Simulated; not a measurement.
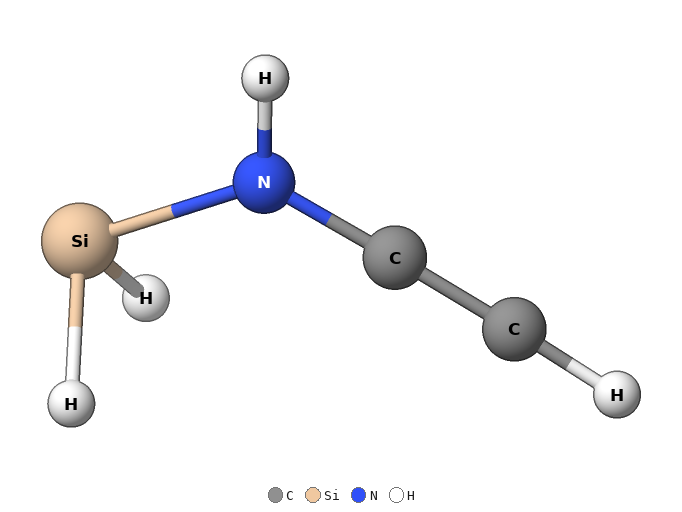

Rendered structure (ball-and-stick style).

State: charge −1, singlet. The geometry was computed by an optimisation with PBE0-D4/def2-TZVPD. No frequency run is at hand to confirm it as a minimum.

### Which formula does it have?

C2H4NSi(-), 8 atoms: 2 carbon, 4 hydrogen, 1 nitrogen and 1 silicon.

### What is the point group of this geometry?

Cs.

### How many bonds of each kind are drawn?

2 Si–H, 1 C–C, 1 C–H, 1 N–Si, 1 C–N, 1 N–H. Sticks follow a distance rule.

### How many sets of symmetry-equivalent atoms are there?

7: 1 C, 1 C, 1 Si, 1 N, 1 H, 1 H, 2 H.

Timing: the PBE0-D4/def2-TZVPD run behind this (8 atoms in its input) took 19 s (wall time) on 2 threads of AMD EPYC 9B45. The host was shared, so the time is rough. The program was a development build.
